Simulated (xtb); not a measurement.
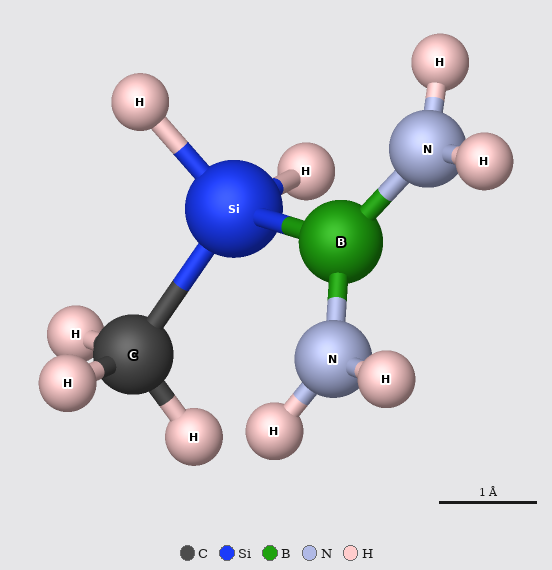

*The structure as given in the input (ball-and-stick view, seen at a tilt).*

**CH9BN2Si: molecular dynamics (part 1 of 2)**

- system: CH9BN2Si, SMILES C[SiH2]B(N)N
- method: GFN2-xTB (xtb 6.7.1 later snapshot)

The geometry was optimised with GFN2-xTB.

## The program's output
```
* xtb version 6.7.1
   ID    Z sym.   atoms
    1    6 C      1
    2   14 Si     2
    3    5 B      3
    4    7 N      4, 5
    5    1 H      6-14

           -------------------------------------------------
          |                Calculation Setup                |
           -------------------------------------------------

          program call               : xtb geom.xyz -I xcontrol --gfn 2 --md
          coordinate file            : geom.xyz
          omp threads                :                     1

           -------------------------------------------------
          |                 G F N 2 - x T B                 |
           -------------------------------------------------

      * Hamiltonian:
        H0-scaling (s, p, d)           1.850000    2.230000    2.230000
        zeta-weighting                 0.500000
      * Dispersion:
        s8                             2.700000
        a1                             0.520000
        a2                             5.000000
        s9                             5.000000
      * Repulsion:
        kExp                           1.500000    1.000000
        rExp                           1.000000
      * Coulomb:
        alpha                          2.000000
        third order                    shell-resolved
        anisotropic                    true
        a3                             3.000000
        a5                             4.000000
        cn-shift                       1.200000
        cn-exp                         4.000000
        max-rad                        5.000000

          ...................................................
          :                      SETUP                      :
          :.................................................:
          :  # basis functions                  35          :
          :  # atomic orbitals                  34          :
          :  # shells                           20          :
          :  # electrons                        30          :
          :  max. iterations                   250          :
          :  Hamiltonian                  GFN2-xTB          :
          :  restarted?                      false          :
          :  GBSA solvation                  false          :
          :  PC potential                    false          :
          :  electronic temp.          300.0000000     K    :
          :  accuracy                    1.0000000          :
          :  -> integral cutoff          0.2500000E+02      :
          :  -> integral neglect         0.1000000E-07      :
          :  -> SCF convergence          0.1000000E-05 Eh   :
          :  -> wf. convergence          0.1000000E-03 e    :
          :  Broyden damping             0.4000000          :
          :  net charge                          0          :
          :  unpaired electrons                  0          :
          ...................................................

 iter      E             dE          RMSdq      gap      omega  full diag
   1    -15.6622886 -0.156623E+02  0.635E+00    4.50       0.0  T
   2    -15.7458403 -0.835518E-01  0.402E+00    4.29       1.0  T
   3    -15.7418475  0.399284E-02  0.217E+00    4.39       1.0  T
   4    -15.7592328 -0.173853E-01  0.141E+00    4.49       1.0  T
   5    -15.7661105 -0.687765E-02  0.728E-01    4.47       1.0  T
   6    -15.7668331 -0.722587E-03  0.322E-01    4.48       1.0  T
   7    -15.7669261 -0.929827E-04  0.140E-01    4.47       1.0  T
   8    -15.7669493 -0.232517E-04  0.489E-02    4.46       1.0  T
   9    -15.7669585 -0.916389E-05  0.113E-02    4.46       2.4  T
  10    -15.7669584  0.652681E-07  0.679E-03    4.46       3.9  T
  11    -15.7669586 -0.192271E-06  0.208E-03    4.46      12.9  T
  12    -15.7669586 -0.154444E-07  0.110E-03    4.46      24.2  T
  13    -15.7669586 -0.341433E-08  0.349E-04    4.46      76.7  T
  14    -15.7669586 -0.135627E-09  0.160E-04    4.46     166.7  T

   *** convergence criteria satisfied after 14 iterations ***

         #    Occupation            Energy/Eh            Energy/eV
      -------------------------------------------------------------
         1        2.0000           -0.6891549             -18.7529
       ...           ...                  ...                  ...
         9        2.0000           -0.4477799             -12.1847
        10        2.0000           -0.4454127             -12.1203
        11        2.0000           -0.4186425             -11.3918
        12        2.0000           -0.3945485             -10.7362
        13        2.0000           -0.3809672             -10.3666
        14        2.0000           -0.3665635              -9.9747
        15        2.0000           -0.3480545              -9.4710 (HOMO)
        16                         -0.1842706              -5.0143 (LUMO)
        17                         -0.1473647              -4.0100
        18                         -0.1070722              -2.9136
        19                         -0.0863442              -2.3495
        20                         -0.0478805              -1.3029
       ...                                ...                  ...
        34                          0.7246034              19.7175
      -------------------------------------------------------------
                  HL-Gap            0.1637838 Eh            4.4568 eV
             Fermi-level           -0.2661625 Eh           -7.2427 eV

 SCC (total)                   0 d,  0 h,  0 min,  0.005 sec
 SCC setup                      ...        0 min,  0.000 sec (  1.052%)
 Dispersion                     ...        0 min,  0.000 sec (  0.855%)
 classical contributions        ...        0 min,  0.000 sec (  0.147%)
 integral evaluation            ...        0 min,  0.001 sec ( 12.125%)
 iterations                     ...        0 min,  0.003 sec ( 60.240%)
 molecular gradient             ...        0 min,  0.001 sec ( 24.535%)
 printout                       ...        0 min,  0.000 sec (  0.880%)

         :::::::::::::::::::::::::::::::::::::::::::::::::::::
         ::                     SUMMARY                     ::
         :::::::::::::::::::::::::::::::::::::::::::::::::::::
         :: total energy             -15.561475822950 Eh    ::
         :: gradient norm              0.000025718205 Eh/a0 ::
         :: HOMO-LUMO gap              4.456784588443 eV    ::
         ::.................................................::
         :: SCC energy               -15.766938728807 Eh    ::
         :: -> isotropic ES            0.052029114718 Eh    ::
         :: -> anisotropic ES          0.008667717482 Eh    ::
         :: -> anisotropic XC          0.006180712585 Eh    ::
         :: -> dispersion             -0.007668677898 Eh    ::
         :: repulsion energy           0.205462905857 Eh    ::
         :: add. restraining           0.000000000000 Eh    ::
         :: total charge              -0.000000000000 e     ::
         :::::::::::::::::::::::::::::::::::::::::::::::::::::

           -------------------------------------------------
          |                Property Printout                |
           -------------------------------------------------

    * Orbital Energies and Occupations

         #    Occupation            Energy/Eh            Energy/eV
      -------------------------------------------------------------
         1        2.0000           -0.6891549             -18.7529
       ...           ...                  ...                  ...
         3        2.0000           -0.5815276             -15.8242
         4        2.0000           -0.5425808             -14.7644
         5        2.0000           -0.5201907             -14.1551
         6        2.0000           -0.5019138             -13.6578
         7        2.0000           -0.5012080             -13.6386
         8        2.0000           -0.4568155             -12.4306
         9        2.0000           -0.4477799             -12.1847
        10        2.0000           -0.4454127             -12.1203
        11        2.0000           -0.4186425             -11.3918
        12        2.0000           -0.3945485             -10.7362
        13        2.0000           -0.3809672             -10.3666
        14        2.0000           -0.3665635              -9.9747
        15        2.0000           -0.3480545              -9.4710 (HOMO)
        16                         -0.1842706              -5.0143 (LUMO)
        17                         -0.1473647              -4.0100
        18                         -0.1070722              -2.9136
        19                         -0.0863442              -2.3495
        20                         -0.0478805              -1.3029
        21                          0.0015134               0.0412
        22                          0.0493032               1.3416
        23                          0.1217938               3.3142
        24                          0.1860341               5.0622
        25                          0.2189742               5.9586
        26                          0.2407220               6.5504
       ...                                ...                  ...
        34                          0.7246034              19.7175
      -------------------------------------------------------------
                  HL-Gap            0.1637838 Eh            4.4568 eV
             Fermi-level           -0.2661625 Eh           -7.2427 eV

     #   Z          covCN         q      C6AA      α(0)
     1   6          3.648    -0.205    24.931     7.174
     2  14          3.639     0.390   100.380    19.215
     3   5          2.617     0.196    18.848     7.348
     4   7          2.565    -0.353    29.128     8.015
     5   7          2.565    -0.360    29.295     8.038
     6   1          0.925     0.013     2.843     2.637
     7   1          0.925     0.006     2.962     2.691
     8   1          0.925     0.006     2.951     2.686
     9   1          0.912    -0.127     6.628     4.027
    10   1          0.912    -0.128     6.664     4.038
    11   1          0.860     0.138     1.487     1.911
    12   1          0.861     0.144     1.441     1.881
    13   1          0.860     0.142     1.459     1.892
    14   1          0.861     0.138     1.482     1.907

 Mol. C6AA /au·bohr⁶  :       2024.783599
 Mol. C8AA /au·bohr⁸  :      57807.978232
 Mol. α(0) /au        :         73.460650

Wiberg/Mayer (AO) data.
largest (>0.10) Wiberg bond orders for each atom

 ---------------------------------------------------------------------------
     #   Z sym  total        # sym  WBO       # sym  WBO       # sym  WBO
```

Timing: the xtb run behind this (14 atoms in its input) needed 1.6 s on one thread of Arm Neoverse V2. The command was `xtb geom.xyz -I xcontrol --gfn 2 --md | tee geom.out`. The host was shared with other jobs, which can slow a run.
